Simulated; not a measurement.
## Electronic structure of CH4BFSi in real space

Input file:

```
crystal:
  periodic: [false, false, false]
  atoms:
    - symbol: C
      position_ang: [-1.617852, -0.065891, -0.262743]
    - symbol: B
      position_ang: [-1.321210, -1.113396, 0.798851]
    - symbol: F
      position_ang: [-2.315063, -1.670753, 1.504404]
    - symbol: Si
      position_ang: [-0.310584, 0.618361, -1.139783]
    - symbol: H
      position_ang: [-0.205233, -1.492318, 1.059530]
    - symbol: H
      position_ang: [-2.643317, 0.250475, -0.468861]
    - symbol: H
      position_ang: [1.093886, 0.213480, -0.887252]
    - symbol: H
      position_ang: [-0.457478, 1.648006, -2.200939]
basis:
  gaussian: {orbitals: def2-TZVPD}
total_charge: 0
hamiltonian: {xc: pbe0}
output: {forces: true, orbitals: {seedname: orbitals}}
```

Run with:

```sh
dft run input.yaml --threads 2 --pin off --max-ram 4350MiB --events-out events.jsonl --progress --plain --runs-dir runs
```

Geometry: PBE0-D3(BJ)/pcseg-1.

Level of theory: isolated molecule in a Gaussian basis; Kohn-Sham density functional theory, functional PBE0.

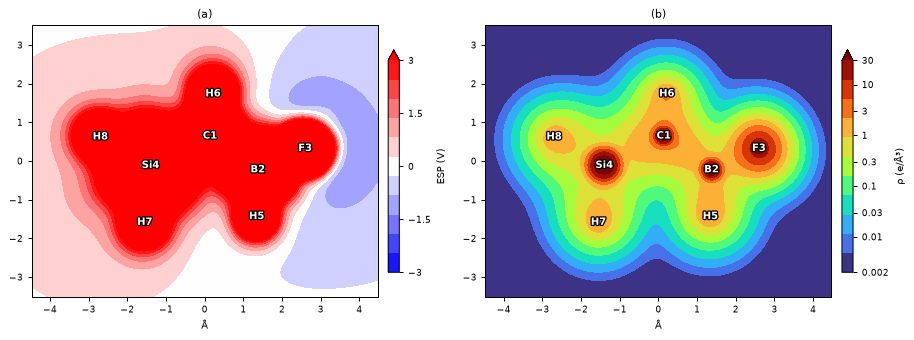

Figure 1. (a) electrostatic potential; (b) electron density on the molecular plane.

What do the fields say about this system?

Answer. The section cuts through C, B, F, Si and H sites. B–F (1.34 Å): ρ at the midpoint is about 2.1 e/Å³. C–B (1.52 Å): the density is about 1.5 e/Å³ at the midpoint. C–Si (1.72 Å): ρ at the midpoint is about 1.2 e/Å³. C–H (1.09 Å): the density is about 2 e/Å³ at the midpoint. B–H (1.21 Å): ρ is about 1.3 e/Å³ halfway. In this plane, outside the dense part of the molecule, the potential is most negative (−1.2 V) near F3.

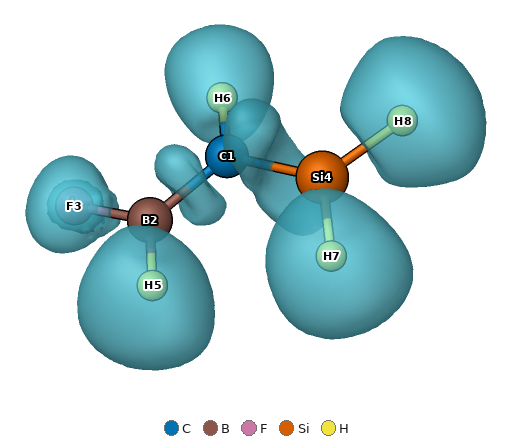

Figure 2. Isosurface of the electron localisation function at 0.8 (cyan), seen at a tilt. Core shells and regions of very low density are left out.

Identify the bonds, lone pairs and shells in this picture.

Answer. At this value the surface marks out one region between bonded B–C atoms (shared pairs), one region between bonded C–Si atoms (shared pairs), four regions around hydrogen nuclei and one region on F in which the atom's valence shell and bonds are merged. Profiles from the grid: B–F (1.34 Å): the ELF peaks at about 0.85 between the atoms; a polar covalent bond. C–B (1.52 Å): the ELF peaks at about 0.95 between the atoms: a covalent bond.

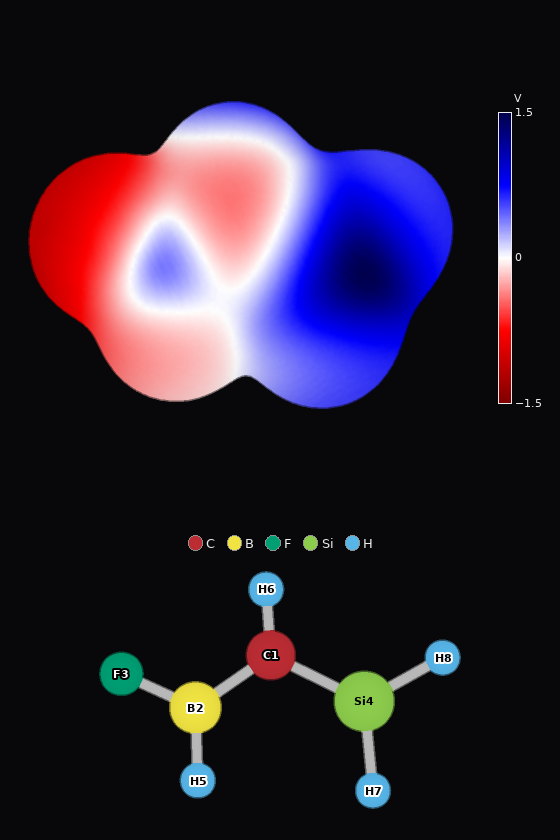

Figure 3. The molecular electrostatic potential painted on the density surface at 0.001 e/bohr³, seen across its widest extent; red is negative and blue positive. The bare structure is drawn below in the same view.

Describe the electrostatic potential map.

Answer. The most negative region (about −1.1 V) lies over F3, the most positive (about +1.5 V) over Si4.

How polar is the molecule by this calculation?

Answer. Its dipole moment is 3.42 D.

Run time: the run behind this (8 atoms in its input) took 3.3 s (wall time) on 2 threads of Intel Xeon Platinum 8375C (Ice Lake). The host was shared with other jobs. The program was a development build.
